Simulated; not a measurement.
# SiTe₂: zone-centre modes as displacements

A single layer of SiTe₂ with a hexagonal cell, 3.8 Å from its lowest to its highest nuclei; a = 3.576 Å in the plane. Drawn are three of the zone-centre modes. The arrows give direction and relative size of each atom's displacement. Modes computed with PBE by linear response (a plane-wave cutoff of 420 eV and 18 × 18 × 1 k-points).

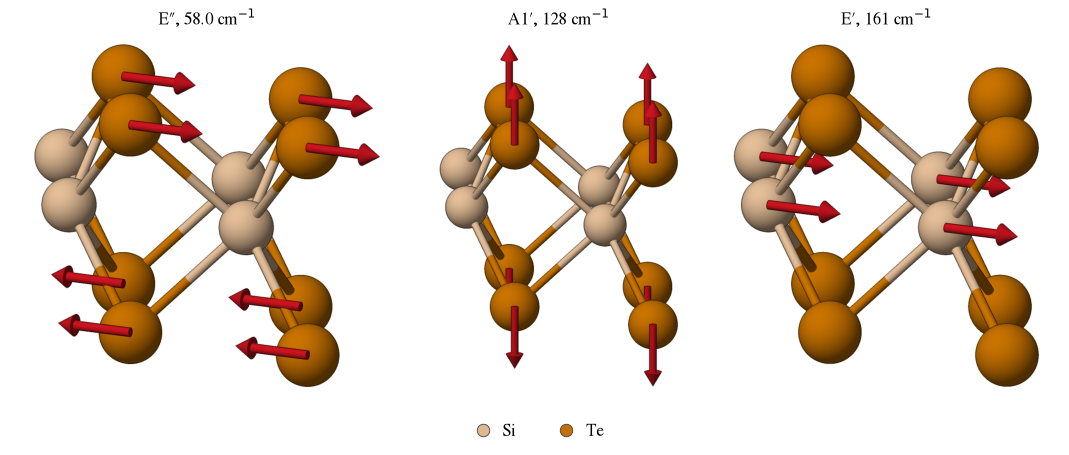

The E″ mode at 58.0 cm⁻¹ is twofold, so the motion can also point elsewhere; in it the Si atom stays at rest and the Te atoms move. The A1′ mode at 128 cm⁻¹: the Si atom stays at rest and the Te atoms move. The E′ mode at 161 cm⁻¹ is twofold, so the motion can also point elsewhere; in it Si has 90 % of the kinetic energy.

Away from the zone centre this structure has imaginary frequencies with PBE, so it isn't stable at this level.

Run time: 34 s on 8 threads of Intel Xeon 6975P-C (Granite Rapids), shared host (DFPT phonons, PBE, SiTe2, 3 atoms, k-mesh 18×18×1, cutoff 420 eV).
